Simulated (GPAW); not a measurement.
## Run report: C₂H₂F₃, property calculation

- system: C₂H₂F₃, multiplicity 2, SMILES [CH2]C(F)(F)F
- method: LDA (PW92)/dzp, UKS, scalar-relativistic datasets (GPAW 26.7.0)

The geometry comes from this level: PBE0-D4/def2-TZVP.

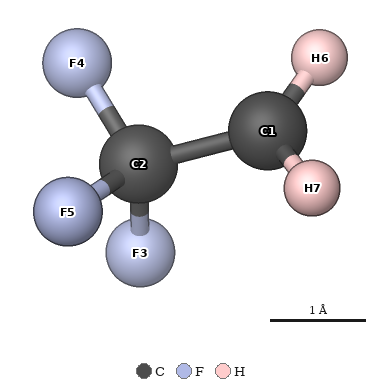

The structure (ball-and-stick view, seen at a tilt; atoms are numbered from 1 in the order of the input). Bond lengths as drawn: C–C 1.48 Å, C–F 1.34 to 1.35 Å and C–H 1.08 Å.

### The input (run_sp.py)
```python
import numpy as np
from ase.io import read
from ase.units import Debye
from gpaw import GPAW

# Set up the molecule
atoms = read("run.xyz")
atoms.center(vacuum=4.5)
atoms.set_initial_magnetic_moments([0.2, 0.2, 0.2, 0.2, 0.2, 0.0, 0.0])

# DFT calculator
dft = GPAW(mode="lcao",
           basis="dzp",
           h=0.2,
           xc="LDA",
           occupations={"name": "fermi-dirac", "width": 0.02, "fixmagmom": True},
           maxiter=100,
           symmetry="off",
           txt="-")
atoms.calc = dft

energy = atoms.get_potential_energy()
print(f"Energy = {energy:.5f} eV")
forces = atoms.get_forces()
print("Forces (eV/Ang)")
for symbol, f in zip(atoms.symbols, forces):
    print(f'{symbol:2} {f[0]:9.4f} {f[1]:9.4f} {f[2]:9.4f}')
dipole = atoms.get_dipole_moment() / Debye
print(f"Dipole = {np.linalg.norm(dipole):.3f} D")
```

### File run.xyz
```
7

C     -0.264300     0.823800     0.273900
C      0.195600    -0.510000    -0.157200
F     -0.758400    -1.177200    -0.836600
F      0.534300    -1.279100     0.886000
F      1.259800    -0.430000    -0.967200
H     -0.791300     0.918400     1.211200
H     -0.175800     1.654100    -0.410200
```

Run on 1 thread of Intel Xeon @ 2.70GHz, 189 GiB of memory available, shared host.

Run as:
```bash
python3 run_sp.py
```

### Log
```
__  _  _
 | _ |_)|_||  |
 |__||  | ||/\| - 26.7.0

units:  Angstrom and eV
cores:  1
OpenMP: False

Versions:
  Python: 3.12.14
  ASE:    3.29.0
  Numpy:  2.5.5
  Scipy:  1.18.1
  Libxc:  7.0.0

Input parameters:
  mode=LCAO(),
  basis={'default': 'dzp'},
  h=0.2,
  maxiter=100,
  occupations=Occupations(name='fermi-dirac', width=0.02, fixmagmom=True),
  symmetry=Symmetry(point_group=False, time_reversal=False),
  xc=XC(name='LDA')
        .--------------------------.
       /|                          |
      / |                          |
     /  |                          |
    /   |                          |
   /    |                          |
  /     |                          |
 *      |                          |
 |      |                          |
 |      |       H                  |
 |      |        CF                |
 |      |        C                 |
 |      |           F              |
 |      |      F                   |
 |      .--------------------------.
 |     /                          /
 |    /                          /
 |   /                          /
 |  /                          /
 | /                          /
 |/                          /
 *--------------------------*

Atoms  # Å, Bohr magnetons
|   | symbol |        x |        y |        z |    initial magnetic moments |
|---|--------|----------|----------|----------|-----------------------------|
| 0 |      C | 5.027000 | 6.602900 | 5.741100 | ( 0.0000,  0.0000,  0.2000) |
| 1 |      C | 5.486900 | 5.269100 | 5.310000 | ( 0.0000,  0.0000,  0.2000) |
| 2 |      F | 4.532900 | 4.601900 | 4.630600 | ( 0.0000,  0.0000,  0.2000) |
| 3 |      F | 5.825600 | 4.500000 | 6.353200 | ( 0.0000,  0.0000,  0.2000) |
| 4 |      F | 6.551100 | 5.349100 | 4.500000 | ( 0.0000,  0.0000,  0.2000) |
| 5 |      H | 4.500000 | 6.697500 | 6.678400 | ( 0.0000,  0.0000,  0.0000) |
| 6 |      H | 5.115500 | 7.433200 | 5.057000 | ( 0.0000,  0.0000,  0.0000) |

Unit cell  # Å
| periodic |         x |         y |         z |   lengths |    angles |
|----------|-----------|-----------|-----------|-----------|-----------|
|       no | 11.051100 |  0.000000 |  0.000000 | 11.051100 | 90.000000 |
|       no |  0.000000 | 11.933200 |  0.000000 | 11.933200 | 90.000000 |
|       no |  0.000000 |  0.000000 | 11.178400 | 11.178400 | 90.000000 |

Number of symmetries: 1
Symmetry operations  # r_c * U_cc + t_c -> r_c
|   | kind |            matrix            |
|---|------|------------------------------|
| 0 |  E   |  1, 0, 0,  0, 1, 0,  0, 0, 1 |

BZ-sampling:
  Number of BZ points: 1
  Number of IBZ points: 1

  Monkhorst-Pack size: [1, 1, 1]
  Monkhorst-Pack shift: [0, 0, 0]

K-points  # in reciprocal-cell coordinates
|   |                                coordinates |     weight |
|---|--------------------------------------------|------------|
| 0 | (  0.00000000,   0.00000000,   0.00000000) | 1.00000000 |

basis functions: 75
Spin-components: 2 (collinear spins)
Bands:           22
Projectors:      31
Spin-degeneracy: 1
Datatype:        <class 'float'>

  Storage: CPU
  Wave functions: 26_400 bytes (26_400 per core)

Parallelization:
  kpt:    1
  domain: 1
  band:   1

Density:
  Valence electrons: 31.0
  Components: 2
  Grid points: [56 60 56]
  Charge: 0.0  # |e|

Potential:
  Grid points: [56 60 56]

species:
  C:
    name:    Carbon
    Z:       6.0
    valence: 4
    core:    2
    charge:  0.0  # [|e|]
    file:    C.LDA.gz
    compensation charges:
      type: gauss
      rc: 0.20  # [Å]
      lmax: 2
    cutoffs:
      filter: 1.14  # [Å]
      core: 1.14  # [Å]
    projectors
    | kind |    occ | energy [eV] | rcut [Å] |
    |------|--------|-------------|----------|
    |   2s |  2.000 |     -13.639 |    0.635 |
    |   2p |  2.000 |      -5.414 |    0.635 |
    |    s |        |      13.573 |    0.635 |
    |    p |        |      21.797 |    0.635 |
    |    d |        |       0.000 |    0.635 |

    LCAO basis set for C:
      Name: dzp
      File: C.dzp.basis.gz
      Number of radial functions: 5
      Number of spherical harmonics: 13
        l=0, rc=5.5469 Bohr: 2s-sz confined orbital
        l=1, rc=6.6719 Bohr: 2p-sz confined orbital
        l=0, rc=3.0312 Bohr: 2s-dz split-valence wave
        l=1, rc=3.7500 Bohr: 2p-dz split-valence wave
        l=2, rc=6.6719 Bohr: d-type Gaussian polarization
      Number of RI-basis functions 0

  F:
    name:    Fluorine
    Z:       9.0
    valence: 7
    core:    2
    charge:  0.0  # [|e|]
    file:    F.LDA.gz
    compensation charges:
      type: gauss
      rc: 0.20  # [Å]
      lmax: 2
    cutoffs:
      filter: 1.14  # [Å]
      core: 0.74  # [Å]
    projectors
    | kind |    occ | energy [eV] | rcut [Å] |
    |------|--------|-------------|----------|
    |   2s |  2.000 |     -29.647 |    0.635 |
    |   2p |  5.000 |     -11.293 |    0.635 |
    |    s |        |      -2.435 |    0.635 |
    |    p |        |      15.918 |    0.635 |
    |    d |        |       0.000 |    0.635 |

    LCAO basis set for F:
      Name: dzp
      File: F.dzp.basis.gz
      Number of radial functions: 5
      Number of spherical harmonics: 13
        l=0, rc=3.8594 Bohr: 2s-sz confined orbital
        l=1, rc=4.8750 Bohr: 2p-sz confined orbital
        l=0, rc=2.0156 Bohr: 2s-dz split-valence wave
        l=1, rc=2.6094 Bohr: 2p-dz split-valence wave
        l=2, rc=4.8750 Bohr: d-type Gaussian polarization
      Number of RI-basis functions 0

  H:
    name:    Hydrogen
    Z:       1.0
    valence: 1
    core:    0
    charge:  0.0  # [|e|]
    file:    H.LDA.gz
    compensation charges:
      type: gauss
      rc: 0.15  # [Å]
      lmax: 2
    cutoffs:
      filter: 0.85  # [Å]
      core: 0.53  # [Å]
    projectors
    | kind |    occ | energy [eV] | rcut [Å] |
    |------|--------|-------------|----------|
    |   1s |  1.000 |      -6.353 |    0.476 |
    |    s |        |      20.858 |    0.476 |
    |    p |        |       0.000 |    0.476 |

    LCAO basis set for H:
      Name: dzp
      File: H.dzp.basis.gz
      Number of radial functions: 3
      Number of spherical harmonics: 5
        l=0, rc=6.4219 Bohr: 1s-sz confined orbital
        l=0, rc=3.6094 Bohr: 1s-dz split-valence wave
        l=1, rc=6.4219 Bohr: p-type Gaussian polarization
      Number of RI-basis functions 0

Reference energy: -10158.739369  # eV

eigensolver:
  <gpaw.new.lcao.eigensolver.LCAOEigensolver object at 0x7f6e12775a90>
density mixing:
  MSR1-Mixer
  Pratt-step length: 0.05
  Maximum mixing coefficient: 0.75
  Old densities: 10
  SVD Regularization: 0.005
  Good broyden scale: 1.0
  Trust region scale: 1.0
  Backstep threshold: 4.0
  History deletion threshold: 6.0
  Fourier metric: weight=20.0, sigma=0.015

occupation numbers:
  Fixed magnetic moment: 1.000
  Fermi-Dirac:
    width: 0.0200  # eV

FastPoissonSolver using
    Stencil: 6*3+1=19 point O(h^6) finite-difference Laplacian
    FFT axes: []
    FST axes: [np.int64(0), np.int64(2), np.int64(1)]

xc functional:
  name: None
interpolation: tri-quintic # 5. degree polynomial

        .--------------------------.
       /|                          |
      / |                          |
     /  |                          |
    /   |                          |
   /    |                          |
  /     |                          |
 *      |                          |
 |      |                          |
 |      |       H                  |
 |      |        CF                |
 |      |        C                 |
 |      |           F              |
 |      |      F                   |
 |      .--------------------------.
 |     /                          /
 |    /                          /
 |   /                          /
 |  /                          /
 | /                          /
 |/                          /
 *--------------------------*

Atoms  # Å, Bohr magnetons
|   | symbol |        x |        y |        z |    initial magnetic moments |
|---|--------|----------|----------|----------|-----------------------------|
| 0 |      C | 5.027000 | 6.602900 | 5.741100 | ( 0.0000,  0.0000,  0.2000) |
| 1 |      C | 5.486900 | 5.269100 | 5.310000 | ( 0.0000,  0.0000,  0.2000) |
| 2 |      F | 4.532900 | 4.601900 | 4.630600 | ( 0.0000,  0.0000,  0.2000) |
| 3 |      F | 5.825600 | 4.500000 | 6.353200 | ( 0.0000,  0.0000,  0.2000) |
| 4 |      F | 6.551100 | 5.349100 | 4.500000 | ( 0.0000,  0.0000,  0.2000) |
| 5 |      H | 4.500000 | 6.697500 | 6.678400 | ( 0.0000,  0.0000,  0.0000) |
| 6 |      H | 5.115500 | 7.433200 | 5.057000 | ( 0.0000,  0.0000,  0.0000) |

Unit cell  # Å
| periodic |         x |         y |         z |   lengths |    angles |
|----------|-----------|-----------|-----------|-----------|-----------|
|       no | 11.051100 |  0.000000 |  0.000000 | 11.051100 | 90.000000 |
|       no |  0.000000 | 11.933200 |  0.000000 | 11.933200 | 90.000000 |
|       no |  0.000000 |  0.000000 | 11.178400 | 11.178400 | 90.000000 |

Number of symmetries: 1
Symmetry operations  # r_c * U_cc + t_c -> r_c
|   | kind |            matrix            |
|---|------|------------------------------|
| 0 |  E   |  1, 0, 0,  0, 1, 0,  0, 0, 1 |

BZ-sampling:
  Number of BZ points: 1
  Number of IBZ points: 1

  Monkhorst-Pack size: [1, 1, 1]
  Monkhorst-Pack shift: [0, 0, 0]

K-points  # in reciprocal-cell coordinates
|   |                                coordinates |     weight |
|---|--------------------------------------------|------------|
| 0 | (  0.00000000,   0.00000000,   0.00000000) | 1.00000000 |

basis functions: 75
Spin-components: 2 (collinear spins)
Bands:           22
Projectors:      31
Spin-degeneracy: 1
Datatype:        <class 'float'>

  Storage: CPU
  Wave functions: 26_400 bytes (26_400 per core)

Parallelization:
  kpt:    1
  domain: 1
  band:   1

Density:
  Valence electrons: 31.0
  Components: 2
  Grid points: [56 60 56]
  Charge: 0.0  # |e|

Potential:
  Grid points: [56 60 56]

species:
  C:
    name:    Carbon
    Z:       6.0
    valence: 4
    core:    2
    charge:  0.0  # [|e|]
    file:    C.LDA.gz
    compensation charges:
      type: gauss
      rc: 0.20  # [Å]
      lmax: 2
    cutoffs:
      filter: 1.14  # [Å]
      core: 1.14  # [Å]
    projectors
    | kind |    occ | energy [eV] | rcut [Å] |
    |------|--------|-------------|----------|
    |   2s |  2.000 |     -13.639 |    0.635 |
    |   2p |  2.000 |      -5.414 |    0.635 |
    |    s |        |      13.573 |    0.635 |
    |    p |        |      21.797 |    0.635 |
    |    d |        |       0.000 |    0.635 |

    LCAO basis set for C:
      Name: dzp
      File: C.dzp.basis.gz
      Number of radial functions: 5
      Number of spherical harmonics: 13
        l=0, rc=5.5469 Bohr: 2s-sz confined orbital
        l=1, rc=6.6719 Bohr: 2p-sz confined orbital
        l=0, rc=3.0312 Bohr: 2s-dz split-valence wave
        l=1, rc=3.7500 Bohr: 2p-dz split-valence wave
        l=2, rc=6.6719 Bohr: d-type Gaussian polarization
      Number of RI-basis functions 0

  F:
    name:    Fluorine
    Z:       9.0
    valence: 7
    core:    2
    charge:  0.0  # [|e|]
    file:    F.LDA.gz
    compensation charges:
      type: gauss
      rc: 0.20  # [Å]
      lmax: 2
    cutoffs:
      filter: 1.14  # [Å]
      core: 0.74  # [Å]
    projectors
    | kind |    occ | energy [eV] | rcut [Å] |
    |------|--------|-------------|----------|
    |   2s |  2.000 |     -29.647 |    0.635 |
    |   2p |  5.000 |     -11.293 |    0.635 |
    |    s |        |      -2.435 |    0.635 |
    |    p |        |      15.918 |    0.635 |
    |    d |        |       0.000 |    0.635 |

    LCAO basis set for F:
      Name: dzp
      File: F.dzp.basis.gz
      Number of radial functions: 5
      Number of spherical harmonics: 13
        l=0, rc=3.8594 Bohr: 2s-sz confined orbital
        l=1, rc=4.8750 Bohr: 2p-sz confined orbital
        l=0, rc=2.0156 Bohr: 2s-dz split-valence wave
        l=1, rc=2.6094 Bohr: 2p-dz split-valence wave
        l=2, rc=4.8750 Bohr: d-type Gaussian polarization
      Number of RI-basis functions 0

  H:
    name:    Hydrogen
    Z:       1.0
    valence: 1
    core:    0
    charge:  0.0  # [|e|]
    file:    H.LDA.gz
    compensation charges:
      type: gauss
      rc: 0.15  # [Å]
      lmax: 2
    cutoffs:
      filter: 0.85  # [Å]
      core: 0.53  # [Å]
    projectors
    | kind |    occ | energy [eV] | rcut [Å] |
    |------|--------|-------------|----------|
    |   1s |  1.000 |      -6.353 |    0.476 |
    |    s |        |      20.858 |    0.476 |
    |    p |        |       0.000 |    0.476 |

    LCAO basis set for H:
      Name: dzp
      File: H.dzp.basis.gz
      Number of radial functions: 3
      Number of spherical harmonics: 5
        l=0, rc=6.4219 Bohr: 1s-sz confined orbital
        l=0, rc=3.6094 Bohr: 1s-dz split-valence wave
        l=1, rc=6.4219 Bohr: p-type Gaussian polarization
      Number of RI-basis functions 0

Reference energy: -10158.739369  # eV

eigensolver:
  <gpaw.new.lcao.eigensolver.LCAOEigensolver object at 0x7f6e1264c710>
density mixing:
  MSR1-Mixer
  Pratt-step length: 0.05
  Maximum mixing coefficient: 0.75
  Old densities: 10
  SVD Regularization: 0.005
  Good broyden scale: 1.0
  Trust region scale: 1.0
  Backstep threshold: 4.0
  History deletion threshold: 6.0
  Fourier metric: weight=20.0, sigma=0.015

occupation numbers:
  Fixed magnetic moment: 1.000
  Fermi-Dirac:
    width: 0.0200  # eV

FastPoissonSolver using
    Stencil: 6*3+1=19 point O(h^6) finite-difference Laplacian
    FFT axes: []
    FST axes: [np.int64(0), np.int64(2), np.int64(1)]

xc functional:
  name: None
interpolation: tri-quintic # 5. degree polynomial

Initialization done in: 5.443 s

convergence criteria:
- Maximum [total energy] change in last 3 cyles: 0.0005 eV / valence electron
- Maximum integral of absolute [dens]ity change: 0.0001 electrons / valence electron
- Maximum integral of absolute [eigenst]ate change: 4e-08 eV^2 / valence electron
maximum number of iterations: 100

SCF iterations
|iter     |     time |      energy | eigst |  dens |  magmom |
|---------|----------|-------------|-------|-------|---------|
|iter:   1| 00:00:06 |  -37.300013 |      c|       |  +0.9989|
|iter:   2| 00:00:07 |  -37.057815 |      c| -0.86 |  +0.9989|
|iter:   3| 00:00:08 |  -36.216378 |      c| -0.88 |  +0.9997|
|iter:   4| 00:00:09 |  -36.235351 |      c| -1.50 |  +0.9999|
|iter:   5| 00:00:09 |  -36.238568 |      c| -2.03 |  +1.0000|
|iter:   6| 00:00:10 |  -36.238837c|      c| -2.62 |  +1.0000|
|iter:   7| 00:00:11 |  -36.238971c|      c| -2.90 |  +1.0000|
|iter:   8| 00:00:12 |  -36.238981c|      c| -3.50 |  +1.0000|
|iter:   9| 00:00:13 |  -36.238982c|      c| -3.98 |  +1.0000|
|iter:  10| 00:00:14 |  -36.238982c|      c| -4.44c|  +1.0000|

Converged in 10 steps
SCF loop duration: 8.295 s (0.829 s/step)
Energy contributions relative to reference atoms: (reference = -10158.739369)

Energy contributions:
  Kinetic:          41.953502
  Coulomb:         -39.638217
  Zero:              1.408654
  External:          0.000000
  Xc:              -39.962921
  Entropy:          -0.000000
  Spinorbit:         0.000000
  ----------------------------
  Free energy:     -36.238982
  Extrapolated:    -36.238982

dipole moment: (-0.131427, 0.344369, 0.106838)  # |e|*Ang

Total magnetic moment: (0.000000, 0.000000, 1.000004)

Local magnetic moments
|        x |        y |         z |
|----------|----------|-----------|
| 0.000000 | 0.000000 |  0.318748 |  # C    0
| 0.000000 | 0.000000 | -0.008237 |  # C    1
| 0.000000 | 0.000000 |  0.039921 |  # F    2
| 0.000000 | 0.000000 |  0.012346 |  # F    3
| 0.000000 | 0.000000 |  0.012880 |  # F    4
| 0.000000 | 0.000000 | -0.005723 |  # H    5
| 0.000000 | 0.000000 | -0.005724 |  # H    6

Fermi levels: -2.606, -7.000
Eigenvalues  # (at kpt = [0.000, 0.000, 0.000])
| band index |      eig [eV] | occ [0-1] |      eig [eV] | occ [0-1] |
|------------|---------------|-----------|---------------|-----------|
|          0 |       -32.753 |     1.000 |       -32.712 |     1.000 |
|        ... |               |           |               |           |
|          8 |       -11.476 |     1.000 |       -11.206 |     1.000 |
|          9 |       -10.954 |     1.000 |       -10.898 |     1.000 |
|         10 |       -10.855 |     1.000 |       -10.751 |     1.000 |
|         11 |        -9.981 |     1.000 |        -9.878 |     1.000 |
|         12 |        -9.669 |     1.000 |        -9.591 |     1.000 |
|         13 |        -9.362 |     1.000 |        -9.240 |     1.000 |
|         14 |        -9.281 |     1.000 |        -9.130 |     1.000 |
|         15 |        -6.095 |     1.000 |        -4.375 |     0.000 |
|         16 |         2.028 |     0.000 |         2.123 |     0.000 |
|         17 |         2.089 |     0.000 |         2.400 |     0.000 |
|         18 |         3.611 |     0.000 |         3.836 |     0.000 |
|         19 |         4.424 |     0.000 |         4.561 |     0.000 |
|         20 |         4.532 |     0.000 |         4.584 |     0.000 |
|         21 |         4.912 |     0.000 |         5.228 |     0.000 |

Gap: 6.403 eV
Transition (v -> c):
  (s=1, k=0, n=15, [0.00, 0.00, 0.00]) -> (s=0, k=0, n=16, [0.00, 0.00, 0.00])
No difference between direct/indirect transitions
vacuum-level: 0.000  # V
Energy = -36.23898 eV

Forces  # eV/Ang
|        x |        y |        z |
|----------|----------|----------|
|  0.33474 | -0.83098 | -0.23463 |  # C    0
| -0.15681 |  0.61720 |  0.25108 |  # C    1
| -0.58627 | -0.27102 | -0.26155 |  # F    2
|  0.14399 | -0.38438 |  0.62897 |  # F    3
|  0.57235 |  0.13370 | -0.46275 |  # F    4
| -0.45349 |  0.06471 |  0.82082 |  # H    5
|  0.09915 |  0.70690 | -0.61575 |  # H    6

Force computation time: 0.338  # s
Forces (eV/Ang)
C     0.3347   -0.8310   -0.2346
C    -0.1568    0.6172    0.2511
F    -0.5863   -0.2710   -0.2615
F     0.1440   -0.3844    0.6290
F     0.5723    0.1337   -0.4627
H    -0.4535    0.0647    0.8208
H     0.0991    0.7069   -0.6157
Dipole = 1.843 D
```

### Key numbers

| quantity | value |
| --- | --- |
| outcome | converged |
| energy relative to the program's reference atoms | −36.2390 eV |
| basis functions | 75 |
| largest force | 0.943 eV/Å |
| dipole moment | 1.84 D |
| wall time | 15 s |
| peak memory | 0.62 GiB |
